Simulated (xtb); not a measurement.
Be₂H₂Cl₂: energy and gradient calculation

- system: Be₂H₂Cl₂
- method: GFN2-xTB (xtb 6.7.1)

The geometry comes from this level: GFN2-xTB.

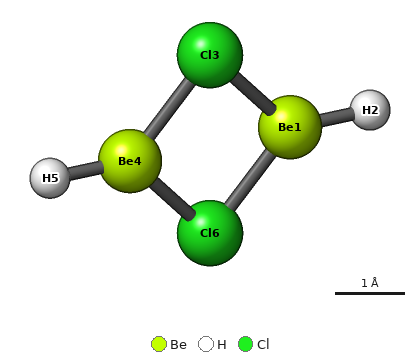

**Figure 1.** The structure (ball-and-stick view, seen at a tilt; atoms are numbered from 1 in the order of the input). Sticks mark near contacts. Bond lengths as drawn: Be–Cl 1.95 Å and Be–H 1.28 Å.

### Input file (coord)
```
$coord
      1.156115545785     -0.694285378188     -2.006530096389  be
      2.299777796408     -1.393106099074     -4.020449021925  h
     -0.421030980567      2.512542060780     -1.110006228344  cl
     -1.154679353930      0.693869638440      2.006492301866  be
     -2.301384063614      1.392028955183      4.019730925998  h
      0.421201055918     -2.511049177141      1.110762118794  cl
$end
```

### File detailed.inp
```
$scc
   temp=10
$end
```

Hardware: 1 thread of Intel Xeon @ 2.50GHz (Skylake/Cascade Lake), 64 GiB of memory available, shared host.

Run as:
```bash
xtb --gfn 2 --input detailed.inp --grad -- coord > out.txt
```

### The program's output
```
* xtb version 6.7.1
   ID    Z sym.   atoms
    1    4 be     1, 4
    2    1 h      2, 5
    3   17 cl     3, 6

           -------------------------------------------------
          |                Calculation Setup                |
           -------------------------------------------------

          program call               : xtb --gfn 2 --input detailed.inp --grad -- coord
          coordinate file            : coord
          omp threads                :                     1

molecular fragmentation (1/2 indicates fragments):
111112
# atoms in fragment 1/2:     5     1
 fragment masses (1/2) :       55.49       35.45
CMA distance (Bohr)    :   4.553
constraining FC (au)   :  0.0500

           -------------------------------------------------
          |                 G F N 2 - x T B                 |
           -------------------------------------------------

      * Hamiltonian:
        H0-scaling (s, p, d)           1.850000    2.230000    2.230000
        zeta-weighting                 0.500000
      * Dispersion:
        s8                             2.700000
        a1                             0.520000
        a2                             5.000000
        s9                             5.000000
      * Repulsion:
        kExp                           1.500000    1.000000
        rExp                           1.000000
      * Coulomb:
        alpha                          2.000000
        third order                    shell-resolved
        anisotropic                    true
        a3                             3.000000
        a5                             4.000000
        cn-shift                       1.200000
        cn-exp                         4.000000
        max-rad                        5.000000

          ...................................................
          :                      SETUP                      :
          :.................................................:
          :  # basis functions                  30          :
          :  # atomic orbitals                  28          :
          :  # shells                           12          :
          :  # electrons                        20          :
          :  max. iterations                   250          :
          :  Hamiltonian                  GFN2-xTB          :
          :  restarted?                      false          :
          :  GBSA solvation                  false          :
          :  PC potential                    false          :
          :  electronic temp.           10.0000000     K    :
          :  accuracy                    1.0000000          :
          :  -> integral cutoff          0.2500000E+02      :
          :  -> integral neglect         0.1000000E-07      :
          :  -> SCF convergence          0.1000000E-05 Eh   :
          :  -> wf. convergence          0.1000000E-03 e    :
          :  Broyden damping             0.4000000          :
          :  net charge                          0          :
          :  unpaired electrons                  0          :
          ...................................................

 iter      E             dE          RMSdq      gap      omega  full diag
   1    -10.8427307 -0.108427E+02  0.139E+01    2.04       0.0  T
   2    -10.7592828  0.834479E-01  0.927E+00    9.69       1.0  T
   3    -11.6666212 -0.907338E+00  0.727E+00    4.81       1.0  T
   4    -11.4965309  0.170090E+00  0.525E+00    3.81       1.0  T
   5    -11.7014269 -0.204896E+00  0.158E+00    6.37       1.0  T
   6    -11.7049102 -0.348324E-02  0.119E+00    6.34       1.0  T
   7    -11.7117036 -0.679341E-02  0.524E-01    6.08       1.0  T
   8    -11.7121655 -0.461899E-03  0.441E-01    6.04       1.0  T
   9    -11.7129663 -0.800789E-03  0.256E-01    5.77       1.0  T
  10    -11.7129666 -0.378843E-06  0.231E-01    5.77       1.0  T
  11    -11.7132374 -0.270722E-03  0.826E-02    5.83       1.0  T
  12    -11.7132638 -0.264568E-04  0.368E-02    5.85       1.1  T
  13    -11.7132706 -0.679102E-05  0.108E-02    5.86       3.8  T
  14    -11.7132712 -0.628918E-06  0.609E-04    5.86      67.1  T
  15    -11.7132712 -0.195591E-08  0.331E-04    5.86     123.5  T

   *** convergence criteria satisfied after 15 iterations ***

         #    Occupation            Energy/Eh            Energy/eV
      -------------------------------------------------------------
         1        2.0000           -1.0807026             -29.4074
       ...           ...                  ...                  ...
         4        2.0000           -0.4971002             -13.5268
         5        2.0000           -0.4891550             -13.3106
         6        2.0000           -0.4790492             -13.0356
         7        2.0000           -0.4718974             -12.8410
         8        2.0000           -0.4563843             -12.4188
         9        2.0000           -0.4504746             -12.2580
        10        2.0000           -0.4438817             -12.0786 (HOMO)
        11                         -0.2284399              -6.2162 (LUMO)
        12                         -0.2019965              -5.4966
        13                         -0.0407179              -1.1080
        14                         -0.0347805              -0.9464
        15                         -0.0144950              -0.3944
       ...                                ...                  ...
        28                          0.8011526              21.8005
      -------------------------------------------------------------
                  HL-Gap            0.2154418 Eh            5.8625 eV
             Fermi-level                  NaN Eh               NaN eV

 SCC (total)                   0 d,  0 h,  0 min,  0.008 sec
 SCC setup                      ...        0 min,  0.000 sec (  0.954%)
 Dispersion                     ...        0 min,  0.000 sec (  1.103%)
 classical contributions        ...        0 min,  0.000 sec (  0.165%)
 integral evaluation            ...        0 min,  0.001 sec ( 19.502%)
 iterations                     ...        0 min,  0.004 sec ( 50.824%)
 molecular gradient             ...        0 min,  0.002 sec ( 24.972%)
 printout                       ...        0 min,  0.000 sec (  2.263%)

         :::::::::::::::::::::::::::::::::::::::::::::::::::::
         ::                     SUMMARY                     ::
         :::::::::::::::::::::::::::::::::::::::::::::::::::::
         :: total energy             -11.681564126128 Eh    ::
         :: gradient norm              0.000579087219 Eh/a0 ::
         :: HOMO-LUMO gap              5.862471129976 eV    ::
         ::.................................................::
         :: SCC energy               -11.713270920485 Eh    ::
         :: -> isotropic ES           -0.075109493902 Eh    ::
         :: -> anisotropic ES          0.005302444626 Eh    ::
         :: -> anisotropic XC         -0.017929270005 Eh    ::
         :: -> dispersion             -0.003631549922 Eh    ::
         :: repulsion energy           0.031706794356 Eh    ::
         :: add. restraining           0.000000000000 Eh    ::
         :: total charge               0.000000000000 e     ::
         :::::::::::::::::::::::::::::::::::::::::::::::::::::

           -------------------------------------------------
          |                Property Printout                |
           -------------------------------------------------

    * Orbital Energies and Occupations

         #    Occupation            Energy/Eh            Energy/eV
      -------------------------------------------------------------
         1        2.0000           -1.0807026             -29.4074
         2        2.0000           -1.0756301             -29.2694
         3        2.0000           -0.5072671             -13.8034
         4        2.0000           -0.4971002             -13.5268
         5        2.0000           -0.4891550             -13.3106
         6        2.0000           -0.4790492             -13.0356
         7        2.0000           -0.4718974             -12.8410
         8        2.0000           -0.4563843             -12.4188
         9        2.0000           -0.4504746             -12.2580
        10        2.0000           -0.4438817             -12.0786 (HOMO)
        11                         -0.2284399              -6.2162 (LUMO)
        12                         -0.2019965              -5.4966
        13                         -0.0407179              -1.1080
        14                         -0.0347805              -0.9464
        15                         -0.0144950              -0.3944
        16                         -0.0122587              -0.3336
        17                         -0.0066389              -0.1807
        18                         -0.0059110              -0.1608
        19                         -0.0051605              -0.1404
        20                         -0.0032142              -0.0875
        21                          0.0006545               0.0178
       ...                                ...                  ...
        28                          0.8011526              21.8005
      -------------------------------------------------------------
                  HL-Gap            0.2154418 Eh            5.8625 eV
             Fermi-level                  NaN Eh               NaN eV

     #   Z          covCN         q      C6AA      α(0)
     1   4 be       2.814     0.574    13.019     8.330
     2   1 h        0.886    -0.177     9.224     4.754
     3  17 cl       1.634    -0.397   112.137    16.201
     4   4 be       2.814     0.574    13.018     8.330
     5   1 h        0.886    -0.177     9.231     4.755
     6  17 cl       1.634    -0.397   112.129    16.200

 Mol. C6AA /au·bohr⁶  :       1137.500109
 Mol. C8AA /au·bohr⁸  :      40496.137366
 Mol. α(0) /au        :         58.569880

Wiberg/Mayer (AO) data.
largest (>0.10) Wiberg bond orders for each atom

 ---------------------------------------------------------------------------
     #   Z sym  total        # sym  WBO       # sym  WBO       # sym  WBO
 ---------------------------------------------------------------------------
     1   4 be   2.027 --     2 h    0.950     6 cl   0.508     3 cl   0.507
     2   1 h    0.969 --     1 be   0.950
     3  17 cl   1.057 --     4 be   0.508     1 be   0.507
     4   4 be   2.027 --     5 h    0.950     3 cl   0.508     6 cl   0.507
     5   1 h    0.969 --     4 be   0.950
     6  17 cl   1.057 --     1 be   0.508     4 be   0.507
 ---------------------------------------------------------------------------

Topologies differ in total number of bonds
Writing topology from bond orders to xtbtopo.mol

molecular dipole:
                 x           y           z       tot (Debye)
 q only:        0.001      -0.001      -0.000
   full:        0.002      -0.001       0.000       0.005
molecular quadrupole (traceless):
                xx          xy          yy          xz          yz          zz
 q only:        3.128       1.577      -3.874       0.350       2.757       0.746
  q+dip:        4.351       3.326      -0.181       5.710      -0.697      -4.170
   full:        5.296       4.054      -0.128       7.012      -0.936      -5.168

           -------------------------------------------------
          | TOTAL ENERGY              -11.681564126128 Eh   |
          | GRADIENT NORM               0.000579087219 Eh/α |
          | HOMO-LUMO GAP               5.862471129976 eV   |
           -------------------------------------------------

------------------------------------------------------------------------
------------------------------------------------------------------------
 total:
 *  cpu-time:     0 d,  0 h,  0 min,  0.018 sec
 * ratio c/w:     0.999 speedup
 SCF:
 *  cpu-time:     0 d,  0 h,  0 min,  0.008 sec
 * ratio c/w:     1.000 speedup
```

### Standard error
```
normal termination of xtb
```

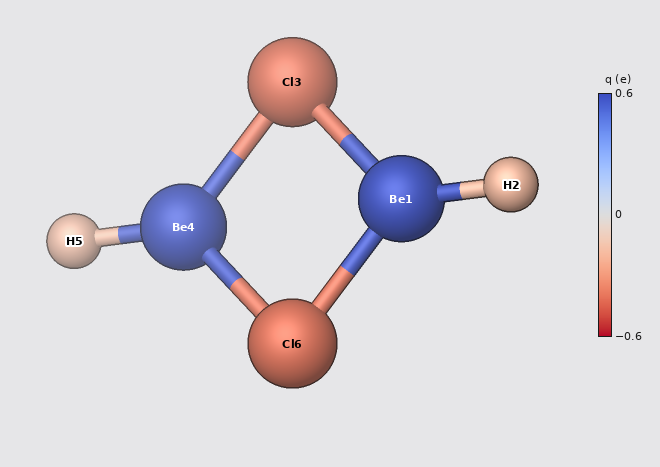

**Figure 2.** Mulliken charges, as the colour of each atom (ball-and-stick view, seen at a tilt; atoms are numbered from 1 in the order of the input). By element: Be +0.57, H −0.18 and Cl −0.40 e.

### Summary

```json
{"quantity": "outcome", "value": "converged"}
{"quantity": "electrons treated", "value": "20"}
{"quantity": "total energy", "value": "−11.681564 hartree"}
{"quantity": "dispersion energy", "value": "−0.003632 hartree"}
{"quantity": "basis functions", "value": "30"}
{"quantity": "largest force", "value": "0.017 eV/Å"}
{"quantity": "HOMO", "value": "−12.08 eV"}
{"quantity": "LUMO", "value": "−6.22 eV"}
{"quantity": "dipole moment", "value": "0.01 D"}
{"quantity": "peak memory", "value": "0.077 GiB"}
```

Settings chosen away from the usual ones: method = gfn2-xtb; task = gradient; x = {"etemp": 10}.
